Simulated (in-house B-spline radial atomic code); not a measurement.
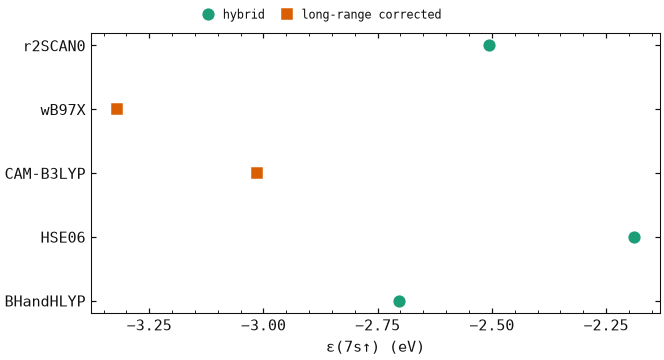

Atomic francium (Fr); electrons: [Rn] 7s1 (high spin). All runs are non-relativistic, spin-polarised and spherical, computed with an in-house B-spline radial code. The plot shows the eigenvalue (eV) of the 7s up orbital by 5 methods.

Rank the methods.

Answer. The deepest is wB97X (−3.32) and the shallowest HSE06 (−2.19), a spread of 1.13 eV. In order (eV): wB97X (−3.32), CAM-B3LYP (−3.01), BHandHLYP (−2.70), r2SCAN0 (−2.51), HSE06 (−2.19). The measured ionisation energy (NIST) is 4.07 eV, and minus the eigenvalue comes closest to it for wB97X.

Time and hardware: 5 timed runs behind this took 1 to 7 s of wall time each (median 4.4 s), on one thread (processor not recorded).
